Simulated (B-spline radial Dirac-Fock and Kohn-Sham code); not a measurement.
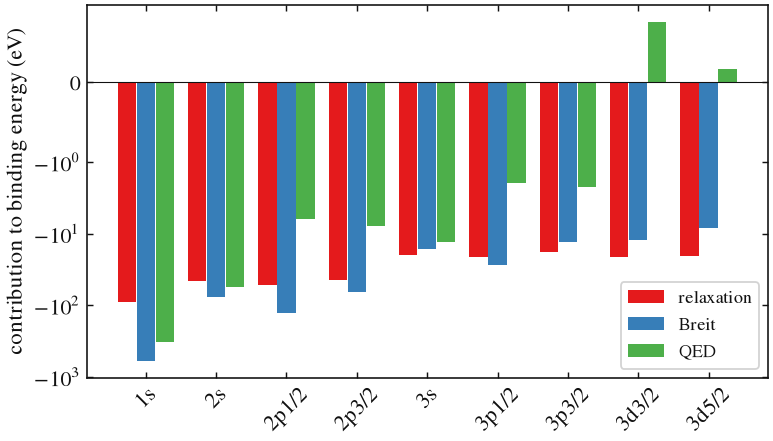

Bars give the relaxation, Breit and QED contributions (eV) to the binding energies of the deepest subshells, counted from the Koopmans value, on an axis that is logarithmic beyond ±1 eV. It refers to Cf³⁹⁺ in the configuration [Kr] 4d10 4f13. Computed with a radial B-spline solver: Dirac–Fock ΔSCF (average of configuration, Fermi nucleus, Breit and QED terms, no correlation). Open shells are averaged over j.

For which subshell is the relaxation energy largest in size?

1s, −89.5 eV.

How does the QED term of 2p1/2 compare with that of 1s?

−6.3 eV against −322 eV; the QED terms are weighted to the region near the nucleus, where s electrons have the most density.

Which correction is largest for 1s?

Breit, −599 eV.
